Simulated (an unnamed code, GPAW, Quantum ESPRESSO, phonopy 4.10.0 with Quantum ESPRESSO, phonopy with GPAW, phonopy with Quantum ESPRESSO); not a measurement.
# CaY3 (Pm-3m): modes at Γ in several programs

Is this structure of CaY3 (Pm-3m) stable at the zone centre, and do the programs agree?

Main program and level: Quantum ESPRESSO 7.5; DFT LDA, plane waves, GBRV ultrasoft pseudopotentials (first level).

The structure was built from a prototype and need not be the compound's stable phase.

**1. Starting point**

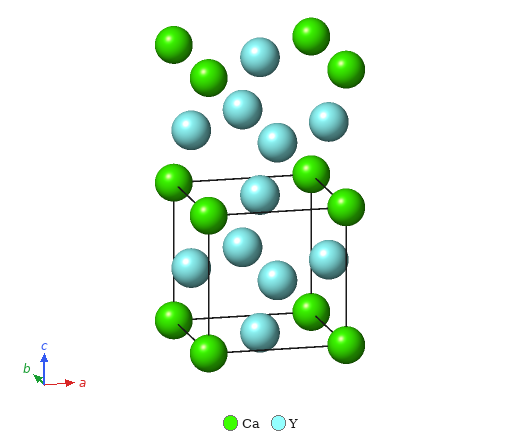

The cell as given, slightly off an axis (calcium green, yttrium teal). 1×1×2 cells are drawn. Some periodic images of atoms are drawn too.

Structure file:

```cif
data_structure
_symmetry_space_group_name_H-M 'P 1'
_symmetry_Int_Tables_number 1
_cell_length_a 5.1345
_cell_length_b 5.1345
_cell_length_c 5.1345
_cell_angle_alpha 90.000
_cell_angle_beta 90.000
_cell_angle_gamma 90.000
_cell_volume 135.36
loop_
_atom_site_label
_atom_site_type_symbol
_atom_site_fract_x
_atom_site_fract_y
_atom_site_fract_z
_atom_site_occupancy
Ca1 Ca 0.00000 0.00000 0.00000 1
Y2 Y 0.00000 0.50000 0.50000 1
Y3 Y 0.50000 0.00000 0.50000 1
Y4 Y 0.50000 0.50000 0.00000 1
```

**2. A first look**

A cheap run with smearing and empty bands tells whether the crystal has a gap, which sets the smearing width and the k meshes later on.

This step: DFT LDA, scalar-relativistic, plane waves, PAW; PAW set soft_1 (unnamed code).

input.yaml reads:

```yaml
crystal:
  lattice:
    - [5.13448373, 0.0, 0.0]
    - [0.0, 5.13448373, 0.0]
    - [0.0, 0.0, 5.13448373]
  atoms:
    - { symbol: Ca, position: [0.0, 0.0, 0.0] }
    - { symbol: "Y", position: [0.0, 0.5, 0.5] }
    - { symbol: "Y", position: [0.5, 0.0, 0.5] }
    - { symbol: "Y", position: [0.5, 0.5, 0.0] }
kpoints:
  mp_grid: { grid: [4, 4, 4] }
hamiltonian:
  xc: lda
  pseudopotentials: { kind: paw, paw: { folder: soft_1 }, xc_functional: pbe }
scf:
  occupations: { method: gaussian, width: 0.1 }
output:
  forces: true
  stress: true
  eigenvalues: true
```

Launch:

```bash
dft run input.yaml --threads 4 --pin off --max-ram 9216MiB --backend cpu --events-out ev --progress --plain --runs-dir out
```

Numbers of over 12 decimals in the logs are rounded to 6 here.

Output:

```text
Engine: dft, aarch64-unknown-linux-gnu
Pseudopotentials: kind: paw
Pseudopotential: Ca, paw, valence charge 10, recommended cutoff 420 eV (normal), soft_1/Ca.paw
Pseudopotential: Y, paw, valence charge 11, recommended cutoff 420 eV (normal), soft_1/Y.paw
Functional definition: SPW92
  exchange = slater_x
  correlation = pw_c
Crystal: 4 atoms, lattice volume = 135.360 Å³
Basis set: ecut = 420 eV, 2601 PW (Γ)
Bands: 26, of which v1, the nominal top of the filled ones, is band 22 counted from 1 (21 counted from 0)
Symmetry: 48 space group operations
Space group: Pm-3m (ITA 221), of the structure as read, at distance tolerance 5.1e-5 Å
k-points: 10 of 64
Non-local potential: Ca, projectors of the file, l = 0: 3, l = 1: 2, l = 2: 2
Non-local potential: Y, projectors of the file, l = 0: 3, l = 1: 2, l = 2: 2, l = 3: 1
PAW form: soft (Blöchl's): semilocal exchange-correlation on the pseudo side does not see the compensation charge
[...]
E_smearing   = -0.039728  (= −TS)
  E_closure    = 0.000000  (closes the sum)
  Σ components = -13008.769161   (vs F -13008.769161, Δ=0.00e0)
--- Forces (eV/Å), atoms counted from 1 ---
  atom   1  Ca    -0.00000000    -0.00000000    -0.00000000
  atom   2  Y      0.00000000     0.00000000     0.00000000
  atom   3  Y      0.00000000    -0.00000000     0.00000000
  atom   4  Y      0.00000000    -0.00000000    -0.00000000
  max |Σ_I F_I| component: 3.42e-29 eV/Å
--- Stress (GPa, compression-positive) ---
       -3.029370      -0.000000       0.000000
        0.000000      -3.029370       0.000000
        0.000000       0.000000      -3.029370
  P = ⅓ Tr σ = -3.0294 GPa (-30.294 kbar)
--- Band table (eV; the first three rows and the last of 10) ---
  k-point 0: bands = [... 18 lower, 6.8622, 6.8622, 7.6310, 7.6310, 7.6310, 10.0839, 10.0839, 10.0839]
  k-point 1: bands = [... 18 lower, 7.0151, 7.2869, 7.8642, 7.8642, 7.8711, 9.5016, 9.5016, 9.6156]
  k-point 2: bands = [... 18 lower, 7.4688, 7.9294, 8.3274, 8.3510, 8.3510, 8.7824, 8.7824, 8.9844]
  k-point 9: bands = [... 18 lower, 6.4705, 6.4705, 8.6785, 8.6785, 8.6785, 8.8062, 9.6429, 9.6429]
[key lines of the parts left out:]
SCF converged after 7 iterations
Free energy (F): -13008.769161 eV
Fermi energy:    8.218390 eV
```

Run time: 0.82 s. Hardware: 4 threads of Arm Neoverse V1, shared host; peak memory 0.37 GiB; 2.6 s of CPU time.

Worked out from the results:

```yaml
pressure: -3.029 GPa
volume_per_atom: 33.84 Å³
gap_on_the_k_mesh: 0 eV
```

No gap opens on this mesh, so smearing is kept; the start stands at -3.0 GPa.

**3. Relaxing the cell, Quantum ESPRESSO LDA**

A level has its own equilibrium cell, which is sought here; levels that aren't relaxed below take the first one's cell. Plane waves with GBRV ultrasoft potentials: the basis doesn't move with the atoms and converges with the cutoff.

This step: DFT LDA, plane waves, GBRV ultrasoft pseudopotentials (Quantum ESPRESSO 7.5).

relax.py reads:

```python
import os
import numpy as np
from ase.io import read, write
from ase.calculators.espresso import Espresso, EspressoProfile
from ase.constraints import FixSymmetry
from ase.optimize import BFGS
from ase.filters import FrechetCellFilter

def calculator(label):
    return Espresso(profile=EspressoProfile(command='mpirun -n 4 pw.x -nk 4', pseudo_dir=os.path.abspath('pseudo')), directory=label,
                    pseudopotentials={'Ca': 'Ca.upf', 'Y': 'Y.upf'}, kpts=(8, 8, 8),
                    input_data=dict(ecutwfc=54.0, ecutrho=324.0, occupations='smearing', smearing='fd', degauss=0.00735, conv_thr=1e-10,
                                    mixing_beta=0.7, electron_maxstep=200, tprnfor=True, tstress=True, disk_io='none'))

atoms = read('POSCAR')
atoms.set_constraint(FixSymmetry(atoms, symprec=1e-3))
atoms.calc = calculator('relax')
opt = BFGS(FrechetCellFilter(atoms), trajectory='relax.traj')
if not opt.run(fmax=0.002, steps=80):
    raise RuntimeError('relaxation not converged')
print('cell', atoms.cell.cellpar().round(4), 'volume per atom', round(atoms.get_volume() / len(atoms), 4))
```

POSCAR reads:

```
Ca Y 
 1.0000000000000000
     5.1344837300000004    0.0000000000000000    0.0000000000000000
     0.0000000000000000    5.1344837300000004    0.0000000000000000
     0.0000000000000000    0.0000000000000000    5.1344837300000004
 Ca  Y  
   1   3
Direct
  0.0000000000000000  0.0000000000000000  0.0000000000000000
  0.0000000000000000  0.5000000000000000  0.5000000000000000
  0.5000000000000000  0.0000000000000000  0.5000000000000000
  0.5000000000000000  0.5000000000000000  0.0000000000000000
```

Launch:

```bash
python relax.py
```

Output:

```text
[clock times left out]
Step          Energy          fmax
BFGS:    0    -4807.337850        0.634707
BFGS:    1    -4807.354393        0.592263
BFGS:    2    -4807.458649        0.040780
BFGS:    3    -4807.459322        0.002372
BFGS:    4    -4807.459317        0.000000
cell [ 4.9729  4.9729  4.9729 90.     90.     90.    ] volume per atom 30.745
```

The steps of the relaxation:

| step | energy less that of the first step (eV) | volume (Å³) |
| --- | --- | --- |
| 1 | 0.0000 | 135.36 |
| 2 | -0.0165 | 134.44 |
| 3 | -0.1208 | 122.27 |
| 4 | -0.1215 | 123.02 |
| 5 | -0.1215 | 122.98 |

| conventional cell, symmetrised | before | after | change |
| --- | --- | --- | --- |
| a (Å) | 5.134 | 4.973 | -3.1 % |
| b (Å) | 5.134 | 4.973 | -3.1 % |
| c (Å) | 5.134 | 4.973 | -3.1 % |
| volume (Å³/atom) | 33.84 | 30.75 | -9.1 % |

The relaxed structure:

```xyz
4
Lattice="4.9729 0.0000 0.0000 0.0000 4.9729 0.0000 0.0000 0.0000 4.9729" Properties=species:S:1:pos:R:3 pbc="T T T"
Ca    0.0000    0.0000    0.0000
Y     0.0000    2.4865    2.4865
Y     2.4865    0.0000    2.4865
Y     2.4865    2.4865    0.0000
```

Numbers from this step:

* volume per atom: 30.75 Å³

The cutoff is raised for this step, since the stress converges more slowly than the forces and a low one would shrink the cell.

**4. Displaced cells, Quantum ESPRESSO LDA (own cell)**

At the zone centre all cells move alike, so single atoms of the unit cell are moved, by 0.02 Å along the few directions that symmetry leaves unlike.

forces.py reads:

```python
import os
import numpy as np
from ase.io import read, write
from ase.calculators.espresso import Espresso, EspressoProfile
from glob import glob

def calculator(label):
    return Espresso(profile=EspressoProfile(command='mpirun -n 4 pw.x -nk 4', pseudo_dir=os.path.abspath('pseudo')), directory=label,
                    pseudopotentials={'Ca': 'Ca.upf', 'Y': 'Y.upf'}, kpts=(8, 8, 8),
                    input_data=dict(ecutwfc=40.0, ecutrho=240.0, occupations='smearing', smearing='fd', degauss=0.00735, conv_thr=1e-10,
                                    mixing_beta=0.7, electron_maxstep=200, tprnfor=True, tstress=False, disk_io='none'))

forces = []
for name in sorted(glob('POSCAR-*')):
    atoms = read(name, format='vasp')
    atoms.calc = calculator(name.replace('POSCAR', 'disp'))
    forces.append(atoms.get_forces())
    print(name, 'energy', round(atoms.get_potential_energy(), 6), 'eV  largest force', round(float(abs(forces[-1]).max()), 5), 'eV/A', flush=True)
np.save('forces.npy', np.array(forces))
```

POSCAR reads:

```
Ca Y 
 1.0000000000000000
     4.9729210000000004    0.0000000000000000    0.0000000000000000
     0.0000000000000000    4.9729210000000004    0.0000000000000000
     0.0000000000000000    0.0000000000000000    4.9729210000000004
 Ca  Y  
   1   3
Direct
  0.0000000000000000  0.0000000000000000  0.0000000000000000
  0.0000000000000000  0.5000000000000000  0.5000000000000000
  0.5000000000000000  0.0000000000000000  0.5000000000000000
  0.5000000000000000  0.5000000000000000  0.0000000000000000
```

displace.py reads:

```python
import phonopy
from phonopy.interface.calculator import read_crystal_structure, write_supercells_with_displacements

cell, info = read_crystal_structure('POSCAR', interface_mode='vasp')
ph = phonopy.Phonopy(cell, supercell_matrix=[1, 1, 1], primitive_matrix='P')
ph.generate_displacements(distance=0.02)
write_supercells_with_displacements('vasp', ph.supercell, ph.supercells_with_displacements)
ph.save('phonopy_disp.yaml')
print(len(ph.supercells_with_displacements), 'displaced supercells of', len(ph.supercell), 'atoms')
```

Launch:

```bash
python displace.py
python forces.py
```

Output:

```text
POSCAR-001 energy -4807.444232 eV  largest force 0.08297 eV/A
POSCAR-002 energy -4807.444244 eV  largest force 0.06001 eV/A
```

The largest force components lie between 0.060 and 0.083 eV/Å. The forces are taken at 40 Ry, well under the cutoff of the relaxation, so they carry a larger basis error.

**5. From forces to phonons, Quantum ESPRESSO LDA (own cell)**

Forces over shifts give the constants, symmetry fills in the rest, and the drift of the forces is removed so that the acoustic modes vanish at Γ.

phonons.py reads:

```python
import numpy as np
import phonopy

ph = phonopy.load('phonopy_disp.yaml', produce_fc=False, is_nac=False)
f = np.load('forces.npy')
ph.forces = f - f.mean(axis=1, keepdims=True)
ph.produce_force_constants()
ph.symmetrize_force_constants()
ph.run_qpoints([[0, 0, 0]])
print('THz', np.round(ph.qpoints.frequencies[0], 3))
ph.set_irreps([0, 0, 0], degeneracy_tolerance=0.05)
ph.show_irreps()
```

Launch:

```bash
python phonons.py
```

Output:

```text
THz [-0.     0.     0.     3.681  3.681  3.681  4.046  4.046  4.046  5.509
  5.509  5.509]

-------------------------------
  Irreducible representations
-------------------------------
q-point: [0. 0. 0.]
Point group: m-3m
Point group at q-point: m-3m

Original rotation matrices:

     1         2         3         4         5         6
 --------  --------  --------  --------  --------  --------
  1  0  0  -1  0  0   0 -1  0   0  1  0  -1  0  0   1  0  0
  0  1  0   0 -1  0   1  0  0  -1  0  0   0 -1  0   0  1  0
  0  0  1   0  0 -1   0  0  1   0  0 -1   0  0  1   0  0 -1

     7         8         9        10        11        12
 --------  --------  --------  --------  --------  --------
  0  1  0   0 -1  0   1  0  0  -1  0  0   0 -1  0   0  1  0
 -1  0  0   1  0  0   0 -1  0   0  1  0  -1  0  0   1  0  0
  0  0  1   0  0 -1   0  0 -1   0  0  1   0  0 -1   0  0  1

    13        14        15        16        17        18
 --------  --------  --------  --------  --------  --------
 -1  0  0   1  0  0   0  1  0   0 -1  0   0  0  1   0  0 -1
  0  1  0   0 -1  0   1  0  0  -1  0  0   1  0  0  -1  0  0
  0  0 -1   0  0  1   0  0 -1   0  0  1   0  1  0   0 -1  0

    19        20        21        22        23        24
 --------  --------  --------  --------  --------  --------
  0  0  1   0  0 -1   0  0  1   0  0 -1   0  0  1   0  0 -1
  0 -1  0   0  1  0  -1  0  0   1  0  0   0  1  0   0 -1  0
  1  0  0  -1  0  0   0 -1  0   0  1  0  -1  0  0   1  0  0

    25        26        27        28        29        30
 --------  --------  --------  --------  --------  --------
  0  0 -1   0  0  1   0  0 -1   0  0  1   0  0 -1   0  0  1
  1  0  0  -1  0  0   0 -1  0   0  1  0  -1  0  0   1  0  0
  0 -1  0   0  1  0  -1  0  0   1  0  0   0  1  0   0 -1  0

    31        32        33        34        35        36
 --------  --------  --------  --------  --------  --------
  0  0 -1   0  0  1   0  1  0   0 -1  0   1  0  0  -1  0  0
[...]
37        38        39        40        41        42
 --------  --------  --------  --------  --------  --------
[...]
43        44        45        46        47        48
 --------  --------  --------  --------  --------  --------
[...]
Transformation matrix:

 1.000  0.000  0.000
 0.000  1.000  0.000
 0.000  0.000  1.000

Rotation matrices after transformation matrix:

     E         i        C4        S4       C4^2       sgh
 --------  --------  --------  --------  --------  --------
[...]
C4        S4       C4^2       sgh       C2        sgd
 --------  --------  --------  --------  --------  --------
[...]
C4^2       sgh       C2        sgd       C3        S6
 --------  --------  --------  --------  --------  --------
[...]
C2        sgd       C3        S6        C4        S4
 --------  --------  --------  --------  --------  --------
[...]
C3        S6        C2        sgd       C3        S6
 --------  --------  --------  --------  --------  --------
[...]
C4        S4        C3        S6        C4        S4
 --------  --------  --------  --------  --------  --------
[...]
0  1  0   0 -1  0   0  0  1   0  0 -1   0  0  1   0  0 -1
  1  0  0  -1  0  0   1  0  0  -1  0  0   0 -1  0   0  1  0

    C3        S6        C2        sgd       C3        S6
 --------  --------  --------  --------  --------  --------
  0 -1  0   0  1  0  -1  0  0   1  0  0   0 -1  0   0  1  0
  0  0  1   0  0 -1   0  0  1   0  0 -1   0  0 -1   0  0  1
 -1  0  0   1  0  0   0  1  0   0 -1  0   1  0  0  -1  0  0

    C2        sgd       C3        S6        C4        S4
 --------  --------  --------  --------  --------  --------
 -1  0  0   1  0  0   0  1  0   0 -1  0   1  0  0  -1  0  0
  0  0 -1   0  0  1   0  0 -1   0  0  1   0  0 -1   0  0  1
  0 -1  0   0  1  0  -1  0  0   1  0  0   0  1  0   0 -1  0

Character table:

  1 (  -0.000): T1u
    ( 3,   0.0) ( 3, 180.0) ( 1,   0.0) ( 1, 180.0) ( 1, 180.0) ( 1,   0.0)
    ( 1,   0.0) ( 1, 180.0) ( 1, 180.0) ( 1,   0.0) ( 1, 180.0) ( 1,   0.0)
    ( 1, 180.0) ( 1,   0.0) ( 1, 180.0) ( 1,   0.0) ( 0,   0.0) ( 0,   0.0)
    ( 1, 180.0) ( 1,   0.0) ( 0,   0.0) ( 0,   0.0) ( 1,   0.0) ( 1, 180.0)
    ( 0,   0.0) ( 0,   0.0) ( 1, 180.0) ( 1,   0.0) ( 0,   0.0) ( 0,   0.0)
    ( 1,   0.0) ( 1, 180.0) ( 0,   0.0) ( 0,   0.0) ( 1,   0.0) ( 1, 180.0)
    ( 0,   0.0) ( 0,   0.0) ( 1, 180.0) ( 1,   0.0) ( 0,   0.0) ( 0,   0.0)
    ( 1, 180.0) ( 1,   0.0) ( 0,   0.0) ( 0,   0.0) ( 1,   0.0) ( 1, 180.0)

  4 (   3.681): T2u
    ( 3,   0.0) ( 3, 180.0) ( 1, 180.0) ( 1,   0.0) ( 1, 180.0) ( 1,   0.0)
    ( 1, 180.0) ( 1,   0.0) ( 1, 180.0) ( 1,   0.0) ( 1,   0.0) ( 1, 180.0)
    ( 1, 180.0) ( 1,   0.0) ( 1,   0.0) ( 1, 180.0) ( 0,   0.0) ( 0,   0.0)
    ( 1,   0.0) ( 1, 180.0) ( 0,   0.0) ( 0,   0.0) ( 1, 180.0) ( 1,   0.0)
    ( 0,   0.0) ( 0,   0.0) ( 1,   0.0) ( 1, 180.0) ( 0,   0.0) ( 0,   0.0)
    ( 1, 180.0) ( 1,   0.0) ( 0,   0.0) ( 0,   0.0) ( 1, 180.0) ( 1,   0.0)
    ( 0,   0.0) ( 0,   0.0) ( 1,   0.0) ( 1, 180.0) ( 0,   0.0) ( 0,   0.0)
    ( 1,   0.0) ( 1, 180.0) ( 0,   0.0) ( 0,   0.0) ( 1, 180.0) ( 1,   0.0)

  7 (   4.046): T1u
[...]
10 (   5.509): T1u
    ( 3,   0.0) ( 3, 180.0) ( 1,   0.0) ( 1, 180.0) ( 1, 180.0) ( 1,   0.0)
    ( 1,   0.0) ( 1, 180.0) ( 1, 180.0) ( 1,   0.0) ( 1, 180.0) ( 1,   0.0)
    ( 1, 180.0) ( 1,   0.0) ( 1, 180.0) ( 1,   0.0) ( 0,   0.0) ( 0,   0.0)
    ( 1, 180.0) ( 1,   0.0) ( 0,   0.0) ( 0,   0.0) ( 1,   0.0) ( 1, 180.0)
    ( 0,   0.0) ( 0,   0.0) ( 1, 180.0) ( 1,   0.0) ( 0,   0.0) ( 0,   0.0)
    ( 1,   0.0) ( 1, 180.0) ( 0,   0.0) ( 0,   0.0) ( 1,   0.0) ( 1, 180.0)
    ( 0,   0.0) ( 0,   0.0) ( 1, 180.0) ( 1,   0.0) ( 0,   0.0) ( 0,   0.0)
    ( 1, 180.0) ( 1,   0.0) ( 0,   0.0) ( 0,   0.0) ( 1,   0.0) ( 1, 180.0)
```

Worked out from the results:

| Item | Value |
| --- | --- |
| highest optical zone-centre mode (no LO-TO term) | 183.8 cm⁻¹ |
| lowest optical zone-centre mode | 122.8 cm⁻¹ |

No LO-TO term; unit eigenvectors of the mass-weighted matrix. Modes at Γ, with each element's share of the kinetic energy:

| mode | frequency (cm⁻¹) | symmetry | Ca % | Y % |
| --- | --- | --- | --- | --- |
| 1 | 0.0 | T1u | 13 | 87 |
| 2 | 0.0 | T1u | 13 | 87 |
| 3 | 0.0 | T1u | 13 | 87 |
| 4 | 122.8 | T2u | 0 | 100 |
| 5 | 122.8 | T2u | 0 | 100 |
| 6 | 122.8 | T2u | 0 | 100 |
| 7 | 135.0 | T1u | 8 | 92 |
| 8 | 135.0 | T1u | 8 | 92 |
| 9 | 135.0 | T1u | 8 | 92 |
| 10 | 183.8 | T1u | 79 | 21 |
| 11 | 183.8 | T1u | 79 | 21 |
| 12 | 183.8 | T1u | 79 | 21 |

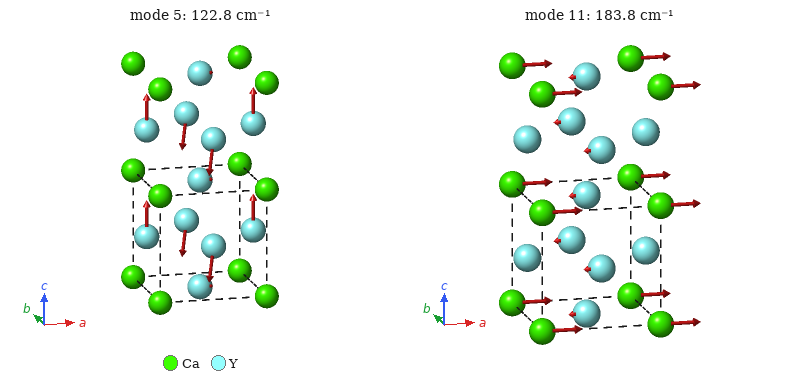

Displacement patterns of modes 5 and 11 at Γ; arrows are exaggerated. 1×1×2 cells are drawn. Some periodic images of atoms are drawn too.

The lowest optical mode at Γ lies at 123 cm⁻¹.

**6. Relaxing the cell, GPAW LDA**

A level has its own equilibrium cell, which is sought here; levels that aren't relaxed below take the first one's cell. Plane waves don't move with the atoms and converge with the cutoff; the PAW setups add fixed atomic parts.

This step: DFT LDA, scalar-relativistic, plane waves, GPAW PAW setups (GPAW 26.7.0).

relax.py reads:

```python
import os
import numpy as np
from ase.io import read, write
from gpaw import GPAW, PW, FermiDirac
from ase.constraints import FixSymmetry
from ase.optimize import BFGS
from ase.filters import FrechetCellFilter

def calculator(label):
    return GPAW(mode=PW(650), xc='LDA', kpts={'size': (8, 8, 8), 'gamma': True}, occupations=FermiDirac(0.1),
                convergence={'forces': 1e-4, 'density': 1e-7}, maxiter=200, txt=label + '.txt')

atoms = read('POSCAR')
atoms.set_constraint(FixSymmetry(atoms, symprec=1e-3))
atoms.calc = calculator('relax')
opt = BFGS(FrechetCellFilter(atoms), trajectory='relax.traj')
if not opt.run(fmax=0.002, steps=80):
    raise RuntimeError('relaxation not converged')
print('cell', atoms.cell.cellpar().round(4), 'volume per atom', round(atoms.get_volume() / len(atoms), 4))
```

POSCAR is that of step 4.

Launch:

```bash
mpirun -n 4 gpaw python relax.py
```

Output:

```text
[clock times left out]
Step          Energy          fmax
BFGS:    0      -17.696093        0.020152
BFGS:    1      -17.696112        0.018630
BFGS:    2      -17.696276        0.000043
cell [ 4.9777  4.9777  4.9777 90.     90.     90.    ] volume per atom 30.833
cell [ 4.9777  4.9777  4.9777 90.     90.     90.    ] volume per atom 30.833
cell [ 4.9777  4.9777  4.9777 90.     90.     90.    ] volume per atom 30.833
cell [ 4.9777  4.9777  4.9777 90.     90.     90.    ] volume per atom 30.833
```

Little changed from the start: no atom moved by 0.005 Å and no cell edge by 0.1 %.

Worked out from the results:

| Item | Value |
| --- | --- |
| volume per atom | 30.83 Å³ |

Its volume is 0.3 % above that of the first level. The cutoff is raised for this step, since the stress converges more slowly than the forces and a low one would shrink the cell.

**7. Forces on displaced atoms, GPAW LDA (own cell)**

forces.py reads:

```python
import os
import numpy as np
from ase.io import read, write
from gpaw import GPAW, PW, FermiDirac
from glob import glob
from ase.parallel import parprint, world

def calculator(label):
    return GPAW(mode=PW(500), xc='LDA', kpts={'size': (8, 8, 8), 'gamma': True}, occupations=FermiDirac(0.1),
                convergence={'forces': 1e-4, 'density': 1e-7}, maxiter=200, txt=label + '.txt')

forces = []
for name in sorted(glob('POSCAR-*')):
    atoms = read(name, format='vasp')
    atoms.calc = calculator(name.replace('POSCAR', 'disp'))
    forces.append(atoms.get_forces())
    parprint(name, 'energy', round(atoms.get_potential_energy(), 6), 'eV  largest force', round(float(abs(forces[-1]).max()), 5), 'eV/A', flush=True)
if world.rank == 0:
    np.save('forces.npy', np.array(forces))
```

POSCAR reads:

```
Ca Y 
 1.0000000000000000
     4.9776609000000001    0.0000000000000000    0.0000000000000000
     0.0000000000000000    4.9776609000000001    0.0000000000000000
     0.0000000000000000    0.0000000000000000    4.9776609000000001
 Ca  Y  
   1   3
Direct
  0.0000000000000000  0.0000000000000000  0.0000000000000000
  0.0000000000000000  0.5000000000000000  0.5000000000000000
  0.5000000000000000  0.0000000000000000  0.5000000000000000
  0.5000000000000000  0.5000000000000000  0.0000000000000000
```

displace.py is that of step 4.

Launch:

```bash
python displace.py
mpirun -n 4 gpaw python forces.py
```

Output:

```text
POSCAR-001 energy -17.560674 eV  largest force 0.08295 eV/A
POSCAR-002 energy -17.560656 eV  largest force 0.05977 eV/A
```

Worked out from the results:

| Quantity | Value |
| --- | --- |
| net force left over, by displaced cell | 0, 0 eV/Å |

The largest force components lie between 0.060 and 0.083 eV/Å.

[end of part 1 of 2]

[Host names and launcher messages were left out of these logs when they were recorded.]

[Logs are printed without paths, hosts, clocks, repeated set-up lines and the standing remarks that a program may print on its own settings, such as how far it seeks lower states.]

[Hosts, paths, dates, database ids (printed as entryN), source tags and the programs' standing remarks are cut or masked in the printed files.]
